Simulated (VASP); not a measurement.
# Band structure of 1T-MgI₂ bilayer, by element

1T-MgI₂ bilayer, a = 4.130 Å in the plane. Computed with PBE in VASP (a plane-wave cutoff of 350 eV and 9 × 9 × 1 k-points). The size of the dots shows how much of each state lies on each element, as shares of the weight projected on atoms.

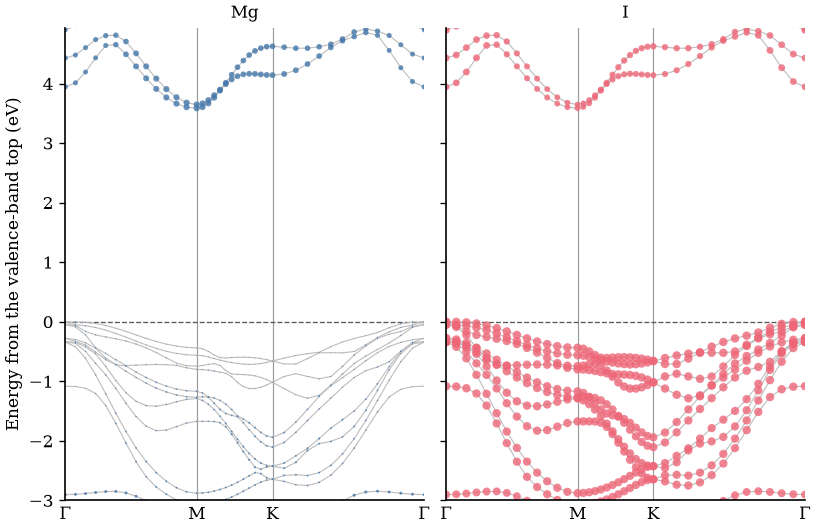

At the valence-band top, at Γ, 98 % of the weight lies on I and 2 % on Mg. At the conduction-band bottom, at M, 53 % of the weight lies on Mg and 47 % on I. Along this path the valence-band top lies at Γ and the conduction-band bottom at M. That makes an indirect gap of 3.59 eV. Vertical transitions start at 3.94 eV, at Γ. PBE as a rule gives too small a gap, so the measured one is probably larger. Spin–orbit coupling is left out.

The run (VASP, SCF and bands, PBE+D3(BJ), MgI2, 6 atoms, k-mesh 9×9×1, cutoff 350 eV) took 26 s on 4 MPI ranks of AMD EPYC 7R43 (Zen 3), shared host.
